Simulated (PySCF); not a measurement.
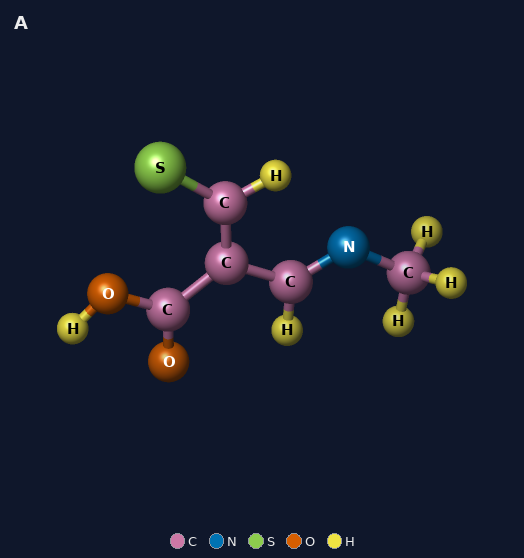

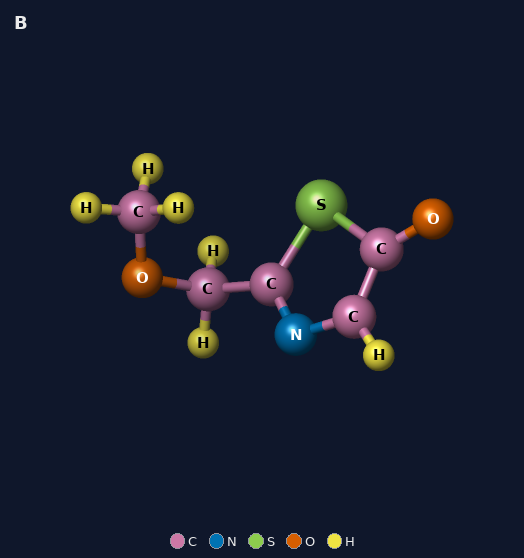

2 stationary structures of one formula. State: charge −1, singlet. Geometries: GFN2-xTB. Electronic energies: PBE0/pcSseg-1 (PySCF 2.14.0), without zero-point energy. No frequency run is at hand to confirm each as a minimum. Each is one conformer, not always the lowest.

**How are they related?**

They are constitutional isomers of C5H6NO2S(-): A `C/N=C/C(=C/[S-])C(=O)O`, B `COCc1ncc([O-])s1`.

**Which structure is the most stable?**

A is lowest; B lies 62.4 kJ/mol above it.

Cost: two timed runs behind this (PBE0/pcSseg-1 NMR shielding; inputs of 15 atoms) took 67 s of wall time each, on one thread of Arm Neoverse N1. The hosts were shared, so the times are rough.
